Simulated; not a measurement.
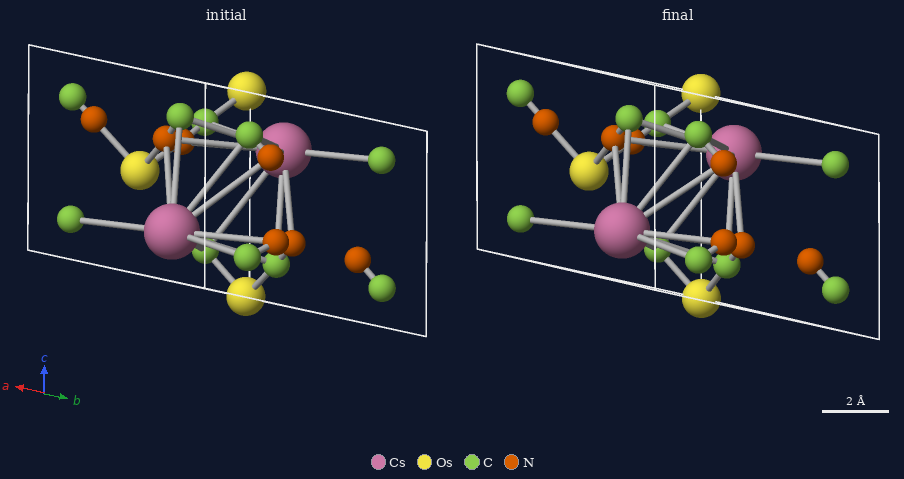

The structure of solid CsOsC₃N₃ (a generated structure, set up in P1) (coarse preliminary run) before (left) and after (right) a relaxation, at one scale.

Style: ball-and-stick. Shown: the cell of the calculation, reduced to other axes, from a free direction. Lengths and directions refer to the drawn axes.

The calculation used an electronic-structure code, DFT PBE, scalar-relativistic, plane waves, PAW.

The input:
```yaml
crystal:
  lattice:
    - [0.0718426874, 5.2406620598, 5.3382032515]
    - [5.218737, 0.0720933767, 5.3379525622]
    - [5.1947545143, 5.2164288848, 0.0960758624]
  atoms:
    - { symbol: Cs, position: [0.2499117961, 0.2503415369, 0.2580489847] }
    - { symbol: Cs, position: [0.7447598463, 0.7440831644, 0.755538103] }
    - { symbol: Os, position: [0.0138948775, -0.0247969834, 0.0048890386] }
    - { symbol: Os, position: [0.4941837349, 0.4955444673, 0.5036188854] }
    - { symbol: C, position: [0.8012746994, 0.1990733446, 0.2064280498] }
    - { symbol: C, position: [0.2052968094, 0.8007204354, 0.1834338909] }
    - { symbol: C, position: [0.1930524531, 0.1999449085, 0.7964087861] }
    - { symbol: C, position: [0.2003415313, 0.803608976, 0.8078521968] }
    - { symbol: C, position: [0.8078895537, 0.1950690049, 0.8014589216] }
    - { symbol: C, position: [0.8015345203, 0.8135487279, 0.1902804725] }
    - { symbol: "N", position: [0.7043084842, 0.2950850648, 0.2944583517] }
    - { symbol: "N", position: [0.304953917, 0.6813695386, 0.3224018447] }
    - { symbol: "N", position: [0.3017204708, 0.3143643154, 0.6964959223] }
    - { symbol: "N", position: [0.3115125086, 0.6982078652, 0.6898869776] }
    - { symbol: "N", position: [0.6820714284, 0.3317208671, 0.6863601502] }
    - { symbol: "N", position: [0.683293369, 0.7021147665, 0.3024394242] }
basis:
  ecutwfc: 420
kpoints:
  mp_grid: { grid: [2, 2, 2] }
hamiltonian:
  xc: pbe
scf:
  occupations: { method: gaussian, width: 0.1 }
  lower_state_search: "off"
output:
  forces: true
  stress: true
  eigenvalues: true
relax:
  adjacent_minimum: "off"
  f_tol: 0.025
  max_steps: 60
  cell: { stress_tol: 0.25 }
```

Run as
```bash
dft run input.yaml --threads 1 --pin off --max-ram 2560MiB --backend cpu --events-out ev --progress --plain --runs-dir out
```

Question: Describe what moved and what it gained.

Answer: The energy falls by 5.646 eV per cell of the calculation in 5 accepted moves (6 points after the start). Largest force component: 49 eV/Å at the start, 0.0033 eV/Å at the end. Pressure: 7.11 GPa at the start and 0.06 GPa at the end. The SCF was repeated once at an unchanged geometry on a basis and grid sized afresh for the cell, which shifted the energy by 3.3 meV per cell of the calculation at most. The atom that moves furthest relative to the cell is Os3 (0.15 Å roughly along [−3 −1 −1]). By element the largest moves are Os 0.15 Å, N 0.15 Å, C 0.10 Å, Cs 0.06 Å. The volume changes by +0.5 %, with a 7.294 → 7.383 Å (+1.2 %), b 7.330 → 7.376 Å (+0.6 %), c 7.362 → 7.397 Å (+0.5 %), α 118.8° → 119.9°, β 90.2° → 90.0°, γ 119.7° → 120.0°. Among the contacts that change: C5–N11 0.952 → 1.181 Å, Cs2–N15 3.942 → 3.751 Å, Os3–C5 2.202 → 2.032 Å, Cs1–C7 3.599 → 3.745 Å. Among the angles between lasting bonds that change: Os4–N15–C9 169.7° → 179.9°, C7–Os3–C10 170.1° → 180.0°, Os3–C6–N12 171.6° → 179.8°. Within 0.06 Å the space group is P1 at the start and Fm-3m at the end; at a tighter tolerance it can be lower. Cost: 42 s on 1 thread of Intel(R) Xeon(R) 6975P-C (Granite Rapids), with other jobs on the host, peak memory 0.64 GiB.
